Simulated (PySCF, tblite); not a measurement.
# C₃H₃NO: changes of charge, electronic excitations, EPR parameters, part 2 of 3

tblite 0.8.0 and PySCF 2.14.0. Atoms count from 0. Earlier steps stand in the parts before.

## (8) Optimising the geometry with GFN2-xTB

This step treats C₃H₃NO+ (doublet), labelled `[CH]1C=N[O+]=C1` (the label fixes atoms and charge, not where charge and spin sit).

The job: settings as JSON, then the geometry in Å.

```
{"job": {"kind": "relax", "xc": "GFN2-xTB", "basis": "xTB"}, "charge": 1, "multiplicity": 2}
C      0.018600     0.746300    -0.243700
C      1.074300    -0.105100     0.052300
N      0.686900    -1.310000     0.429500
O     -0.691500    -1.242200     0.334800
C     -1.085100    -0.049300    -0.024900
H      0.017800     1.788200    -0.567500
H      2.155700     0.097400     0.045100
H     -2.144200     0.114000    -0.122500
```

Output:

```text
step      E/eV     max force
  0    -389.47942    3.642
  1    -389.70255    1.508
  2    -389.74893    0.558
  3    -389.76731    0.401
  4    -389.77435    0.373
  5    -389.78778    0.454
  6    -389.79562    0.470
  7    -389.80432    0.332
  8    -389.81202    0.169
  9    -389.81379    0.151
 10    -389.81621    0.136
 11    -389.81700    0.097
 12    -389.81755    0.067
 13    -389.81785    0.081
 14    -389.81819    0.068
 15    -389.81846    0.050
 16    -389.81871    0.044
 17    -389.81892    0.052
 18    -389.81908    0.048
 19    -389.81915    0.024
 20    -389.81918    0.013
 21    -389.81919    0.007
```

Step by step:

```
step  energy from step 0 (eV)  largest force (eV/Å)
   0                   0.0000                3.6417
   1                  -0.2231                1.5076
   2                  -0.2695                0.5579
   3                  -0.2879                0.4014
   4                  -0.2949                0.3732
   5                  -0.3084                0.4542
   6                  -0.3162                0.4703
   7                  -0.3249                0.3318
   8                  -0.3326                0.1687
   9                  -0.3344                0.1505
  10                  -0.3368                0.1357
  11                  -0.3376                0.0966
  12                  -0.3381                0.0666
  13                  -0.3384                0.0814
  14                  -0.3388                0.0677
  15                  -0.3390                0.0498
  16                  -0.3393                0.0437
  17                  -0.3395                0.0520
  18                  -0.3397                0.0479
  19                  -0.3397                0.0237
  20                  -0.3398                0.0134
  21                  -0.3398                0.0073
```

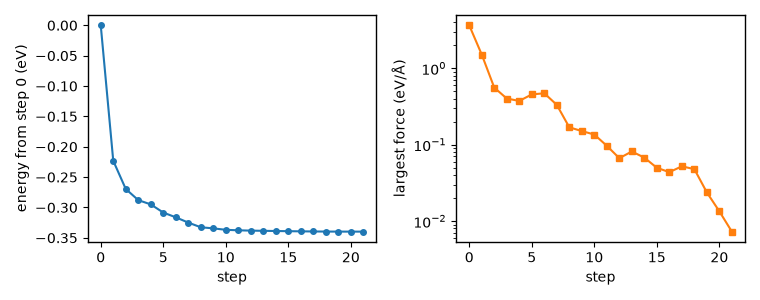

Energy and largest force along the relaxation.

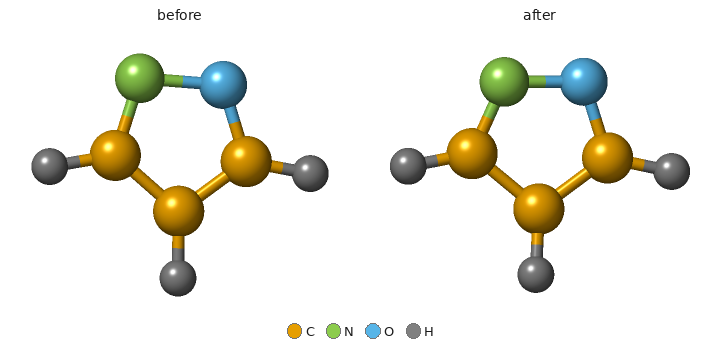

The geometry before (left) and after (right).

Close pairs (by a distance rule), those that changed most:

```
 bond  before (Å)  after (Å)  change (Å)
N2–O3       1.383      1.330      -0.054
C0–C1       1.388      1.425      +0.037
C1–N2       1.321      1.286      -0.034
C0–C4       1.378      1.406      +0.028
C1–H6       1.100      1.077      -0.023
C0–H5       1.091      1.079      -0.012
C4–H7       1.076      1.081      +0.005
O3–C4       1.307      1.304      -0.002
```

The final coordinates are the input of the step that follows.

## (9) Vibrational analysis with GFN2-xTB

The job: settings as JSON, then the geometry in Å.

```
{"job": {"kind": "ir", "xc": "GFN2-xTB", "basis": "xTB"}, "charge": 1, "multiplicity": 2}
C      0.013827     0.723097    -0.285309
C      1.125180    -0.118314     0.011986
N      0.623166    -1.203691     0.485715
O     -0.697908    -1.264469     0.346359
C     -1.107706    -0.089372    -0.044396
H      0.065030     1.783414    -0.476335
H      2.178049     0.107725     0.004239
H     -2.167177     0.100896    -0.139061
```

Output:

```text
mode    cm-1     km/mol
  1     536.8     15.05
  2     607.8      2.04
  3     742.9     72.16
  4     783.6     36.10
  5     834.3     48.95
  6     852.8     25.35
  7     864.6      7.51
  8     931.2    100.97
  9     972.7     42.82
 10    1037.8     19.49
 11    1065.9     17.11
 12    1178.4    105.10
 13    1255.7     68.25
 14    1322.3     25.23
 15    1506.2      2.29
 16    3079.9     97.55
 17    3095.2    168.39
 18    3121.4     84.64
ZPE 142.293  H(298)-E 154.637  G(298)-E 71.672 kJ/mol  S 278.27 J/(mol K)
```

The strongest bands and the atoms that carry them (share of the mass-weighted mode):

```
cm⁻¹  km/mol                               atoms
 743    72.2           H5 52 %, C0 19 %, H7 14 %
 834    49.0  C0 24 %, N2 20 %, C1 18 %, H7 14 %
 931   101.0  O3 34 %, N2 18 %, H5 18 %, H7 17 %
1178   105.1  C1 34 %, C0 27 %, O3 18 %, C4 13 %
1256    68.2           C4 39 %, C0 35 %, O3 12 %
3080    97.5                    H5 52 %, H7 40 %
3095   168.4           H7 48 %, H5 32 %, H6 11 %
3121    84.6                             H6 80 %
```

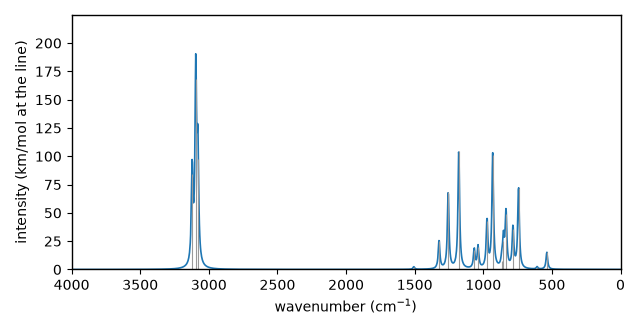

The infrared spectrum from these modes, unscaled. Lines are broadened to a width of 14 cm⁻¹ (Lorentzian).

## (10) Relaxing the molecule at PBE0-D3(BJ)/def2-SVP

This step treats C₃H₃NO+ (doublet), labelled `[CH]1C=N[O+]=C1` (the label fixes atoms and charge, not where charge and spin sit).

Settings changed since step 9:

```diff
@@ -1,2 +1,2 @@
-{"job": {"kind": "ir", "xc": "GFN2-xTB", "basis": "xTB"}, "charge": 1, "multiplicity": 2}
+{"job": {"xc": "PBE0", "basis": "def2-SVP", "d3": "d3bj", "grid": 1, "kind": "geom"}, "charge": 1, "multiplicity": 2}
 C      0.013827     0.723097    -0.285309
```

Output:

```text
step   0  E = -245.20435561  max force = 0.045011
step   1  E = -245.21068508  max force = 0.017430
step   2  E = -245.21209435  max force = 0.005378
step   3  E = -245.21262276  max force = 0.003450
step   4  E = -245.21294320  max force = 0.002609
step   5  E = -245.21296646  max force = 0.000445
step   6  E = -245.21296849  max force = 0.000228
optimisation converged
```

It took 23 s on 1 thread of Arm Neoverse V1, shared host.

The steps of the relaxation:

```
step  energy from step 0 (eV)  largest force component (eV/Å)
   0                   0.0000                          2.3146
   1                  -0.1722                          0.8963
   2                  -0.2106                          0.2765
   3                  -0.2250                          0.1774
   4                  -0.2337                          0.1342
   5                  -0.2343                          0.0229
   6                  -0.2344                          0.0117
```

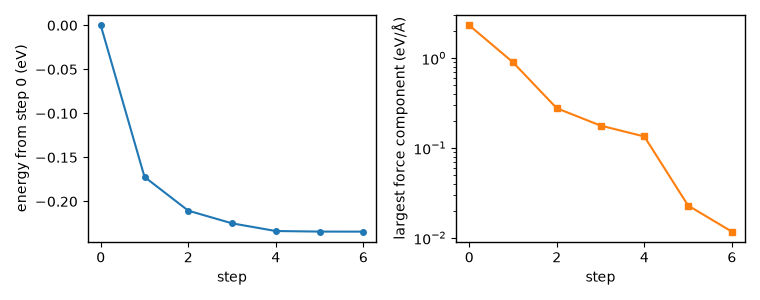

Energy and force, step by step.

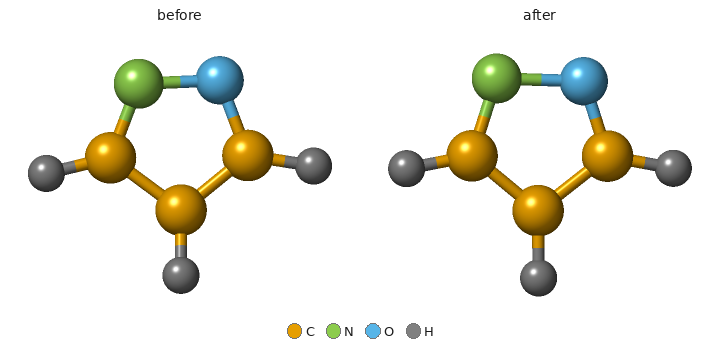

The geometry before (left) and after (right).

Close pairs (by a distance rule), those that changed most:

```
 bond  before (Å)  after (Å)  change (Å)
N2–O3       1.330      1.429      +0.099
C0–C4       1.406      1.442      +0.036
C1–N2       1.286      1.318      +0.032
O3–C4       1.304      1.276      -0.028
C0–C1       1.425      1.402      -0.023
C4–H7       1.081      1.097      +0.017
C1–H6       1.077      1.093      +0.017
C0–H5       1.079      1.092      +0.014
```

The next job starts from the end point, and lists it.

```
                         at the end point                 value
  point group (found at 0.08 Å tolerance)                    Cs
rotational constants (GHz, main isotopes)  10.029, 9.187, 4.795
                                     ⟨S²⟩                 0.780
```

## (11) Harmonic vibrations (C3H3NO+ (doublet), [CH]1C=N[O+]=C1): PBE0-D3(BJ)/def2-SVP

The job: settings as JSON, then the geometry in Å.

```
{"job": {"xc": "PBE0", "basis": "def2-SVP", "d3": "d3bj", "grid": 2, "kind": "hessian"}, "charge": 1, "multiplicity": 2}
C      0.059509     0.736629    -0.305210
C      1.101786    -0.085892     0.145279
N      0.652715    -1.254608     0.558437
O     -0.764336    -1.218275     0.377673
C     -1.105595    -0.090182    -0.111747
H      0.093056     1.751854    -0.707076
H      2.176020     0.112549     0.192007
H     -2.170275     0.088847    -0.307610
```

Output:

```text
coarse grid: 7272 points
cycle   1  E = -245.1189427179  dE =  1.208e+00  |g| = 3.493e-01  |ddm| = 2.263e+00
cycle   2  E = -245.0834922929  dE =  3.545e-02  |g| = 4.831e-01  |ddm| = 6.119e-01
cycle   3  E = -245.1697109768  dE = -8.622e-02  |g| = 1.204e-01  |ddm| = 3.624e-01
cycle   4  E = -245.1750457590  dE = -5.335e-03  |g| = 2.867e-02  |ddm| = 1.017e-01
cycle   5  E = -245.1755011701  dE = -4.554e-04  |g| = 1.349e-02  |ddm| = 3.928e-02
cycle   6  E = -245.1756455171  dE = -1.443e-04  |g| = 6.858e-03  |ddm| = 1.852e-02
cycle   7  E = -245.1756911233  dE = -4.561e-05  |g| = 4.816e-03  |ddm| = 1.192e-02
cycle   8  E = -245.1757150411  dE = -2.392e-05  |g| = 1.838e-03  |ddm| = 8.407e-03
cycle   9  E = -245.1757209810  dE = -5.940e-06  |g| = 5.722e-04  |ddm| = 4.964e-03
final grid: 71944 points
cycle  10  E = -245.2129742483  dE = -8.558e-06  |g| = 6.110e-03  |ddm| = 1.130e-02
cycle  11  E = -245.2129385157  dE =  3.573e-05  |g| = 1.148e-02  |ddm| = 1.128e-02
cycle  12  E = -245.2129891649  dE = -5.065e-05  |g| = 8.178e-04  |ddm| = 7.726e-03
cycle  13  E = -245.2129895564  dE = -3.915e-07  |g| = 3.153e-04  |ddm| = 8.734e-04
cycle  14  E = -245.2129896494  dE = -9.307e-08  |g| = 1.621e-04  |ddm| = 4.059e-04
cycle  15  E = -245.2129897653  dE = -1.159e-07  |g| = 1.274e-04  |ddm| = 6.981e-04
cycle  16  E = -245.2129898082  dE = -4.291e-08  |g| = 5.197e-05  |ddm| = 5.586e-04
cycle  17  E = -245.2129898126  dE = -4.404e-09  |g| = 2.137e-05  |ddm| = 1.580e-04
cycle  18  E = -245.2129898134  dE = -7.830e-10  |g| = 5.332e-06  |ddm| = 7.188e-05
cycle  19  E = -245.2129898135  dE = -9.049e-11  |g| = 1.665e-06  |ddm| = 2.128e-05
converged SCF energy = -245.2129898135

mode    cm-1
  1     327.2
  2     502.1
  3     598.8
  4     768.5
  5     860.0
  6     917.8
  7     921.4
  8     960.8
  9    1024.1
 10    1052.3
 11    1196.2
 12    1283.6
 13    1365.0
 14    1447.0
 15    1500.4
 16    3237.2
 17    3258.8
 18    3276.6
ZPE 146.530  H(298)-E 159.534  G(298)-E 75.272 kJ/mol  S 282.62 J/(mol K)
```

It took 1.8 min on 1 thread of Arm Neoverse V1, shared host; peak memory 1.5 GiB.

Zero-point energy 146.53 kJ/mol (xTB gave 142.29).

## (12) Single point (C3H3NO): wB97X-D3(BJ)/ma-def2-TZVP

Geometry: PBE0-D3(BJ)/def2-SVP, that of another charge or spin state.

Settings changed since step 11:

```diff
@@ -1,2 +1,2 @@
-{"job": {"xc": "PBE0", "basis": "def2-SVP", "d3": "d3bj", "grid": 2, "kind": "hessian"}, "charge": 1, "multiplicity": 2}
+{"job": {"kind": "sp", "xc": "wB97X", "basis": "ma-def2-TZVP", "d3": "d3bj", "grid": 2}, "charge": 0, "multiplicity": 1}
 C      0.059509     0.736629    -0.305210
```

Output:

```text
coarse grid: 7272 points
cycle   1  E = -246.1641615666  dE =  1.019e+00  |g| = 4.395e-01  |ddm| = 2.350e+00
cycle   2  E = -246.1804052748  dE = -1.624e-02  |g| = 4.114e-01  |ddm| = 6.352e-01
cycle   3  E = -246.2084931564  dE = -2.809e-02  |g| = 7.973e-02  |ddm| = 2.656e-01
cycle   4  E = -246.2095865769  dE = -1.093e-03  |g| = 3.007e-02  |ddm| = 6.794e-02
cycle   5  E = -246.2097846454  dE = -1.981e-04  |g| = 1.060e-02  |ddm| = 3.293e-02
cycle   6  E = -246.2098145738  dE = -2.993e-05  |g| = 2.478e-03  |ddm| = 1.505e-02
cycle   7  E = -246.2098169007  dE = -2.327e-06  |g| = 1.584e-03  |ddm| = 3.794e-03
final grid: 71944 points
cycle   8  E = -246.1990161813  dE = -3.102e-05  |g| = 3.921e-03  |ddm| = 3.406e-02
cycle   9  E = -246.1990153146  dE =  8.667e-07  |g| = 4.587e-03  |ddm| = 4.351e-03
cycle  10  E = -246.1990188795  dE = -3.565e-06  |g| = 4.548e-04  |ddm| = 2.485e-03
cycle  11  E = -246.1990189254  dE = -4.591e-08  |g| = 2.100e-04  |ddm| = 5.099e-04
cycle  12  E = -246.1990189388  dE = -1.333e-08  |g| = 6.952e-05  |ddm| = 1.973e-04
cycle  13  E = -246.1990189406  dE = -1.821e-09  |g| = 2.882e-05  |ddm| = 1.104e-04
converged SCF energy = -246.1990189406
```

It took 6.2 s on 1 thread of Arm Neoverse V1, shared host; peak memory 0.62 GiB.

## (13) Single point (C₃H₃NO+ (doublet), [CH]1C=N[O+]=C1): wB97X-D3(BJ)/ma-def2-TZVP

Geometry: PBE0-D3(BJ)/def2-SVP.

Settings changed since step 12:

```diff
@@ -1,2 +1,2 @@
-{"job": {"kind": "sp", "xc": "wB97X", "basis": "ma-def2-TZVP", "d3": "d3bj", "grid": 2}, "charge": 0, "multiplicity": 1}
+{"job": {"kind": "sp", "xc": "wB97X", "basis": "ma-def2-TZVP", "d3": "d3bj", "grid": 2}, "charge": 1, "multiplicity": 2}
 C      0.059509     0.736629    -0.305210
```

Output:

```text
final grid: 71944 points
cycle   1  E = -245.8296043003  dE = -2.910e-02  |g| = 1.695e-01  |ddm| = 3.433e-01
cycle   2  E = -245.8361027666  dE = -6.498e-03  |g| = 1.233e-01  |ddm| = 1.724e-01
cycle   3  E = -245.8419165940  dE = -5.814e-03  |g| = 2.873e-02  |ddm| = 7.395e-02
cycle   4  E = -245.8422817667  dE = -3.652e-04  |g| = 8.829e-03  |ddm| = 1.595e-02
cycle   5  E = -245.8424614335  dE = -1.797e-04  |g| = 5.440e-03  |ddm| = 1.497e-02
cycle   6  E = -245.8425413839  dE = -7.995e-05  |g| = 2.662e-03  |ddm| = 1.126e-02
cycle   7  E = -245.8425648514  dE = -2.347e-05  |g| = 1.709e-03  |ddm| = 6.508e-03
cycle   8  E = -245.8425717532  dE = -6.902e-06  |g| = 9.663e-04  |ddm| = 2.888e-03
cycle   9  E = -245.8425772418  dE = -5.489e-06  |g| = 6.947e-04  |ddm| = 2.915e-03
cycle  10  E = -245.8425802266  dE = -2.985e-06  |g| = 4.019e-04  |ddm| = 2.508e-03
cycle  11  E = -245.8425814526  dE = -1.226e-06  |g| = 2.215e-04  |ddm| = 1.980e-03
cycle  12  E = -245.8425816919  dE = -2.393e-07  |g| = 1.350e-04  |ddm| = 7.047e-04
cycle  13  E = -245.8425818126  dE = -1.207e-07  |g| = 5.696e-05  |ddm| = 6.396e-04
cycle  14  E = -245.8425818336  dE = -2.098e-08  |g| = 2.520e-05  |ddm| = 2.886e-04
cycle  15  E = -245.8425818357  dE = -2.159e-09  |g| = 1.488e-05  |ddm| = 8.109e-05
converged SCF energy = -245.8425818357
```

It took 19 s on 1 thread of Arm Neoverse V1, shared host; peak memory 0.7 GiB.

## (14) Single point (C₃H₃NO): wB97X-D3(BJ)/ma-def2-TZVP in N,N-dimethylformamide

Geometry: PBE0-D3(BJ)/def2-SVP.

The job: settings as JSON, then the geometry in Å.

```
{"job": {"kind": "sp", "xc": "wB97X", "basis": "ma-def2-TZVP", "d3": "d3bj", "grid": 2, "solvent": "N,N-dimethylformamide"}, "charge": 0, "multiplicity": 1}
C      0.002322     0.752460    -0.238375
C      1.085044    -0.113746     0.075280
N      0.669459    -1.302355     0.426337
O     -0.689042    -1.256854     0.355428
C     -1.081867    -0.045504    -0.036251
H      0.028843     1.789954    -0.558672
H      2.155252     0.091566     0.056123
H     -2.155664     0.104939    -0.127542
```

Output:

```text
final grid: 71944 points
cycle   1  E = -246.2175235738  dE = -1.264e-03  |g| = 3.600e-02  |ddm| = 2.140e-01
cycle   2  E = -246.2175889414  dE = -6.537e-05  |g| = 3.767e-02  |ddm| = 7.096e-02
cycle   3  E = -246.2178793017  dE = -2.904e-04  |g| = 4.511e-03  |ddm| = 2.470e-02
cycle   4  E = -246.2178929457  dE = -1.364e-05  |g| = 1.807e-03  |ddm| = 2.008e-02
cycle   5  E = -246.2178942731  dE = -1.327e-06  |g| = 7.124e-04  |ddm| = 4.638e-03
cycle   6  E = -246.2178944551  dE = -1.819e-07  |g| = 3.636e-04  |ddm| = 1.231e-03
cycle   7  E = -246.2178945031  dE = -4.798e-08  |g| = 8.240e-05  |ddm| = 5.861e-04
cycle   8  E = -246.2178945092  dE = -6.152e-09  |g| = 2.943e-05  |ddm| = 2.769e-04
converged SCF energy = -246.2178945092
```

Run time: 6.2 s. Hardware: 1 thread of Arm Neoverse V1, shared host; peak memory 0.7 GiB.

(Part 2 of 3 ends here.)
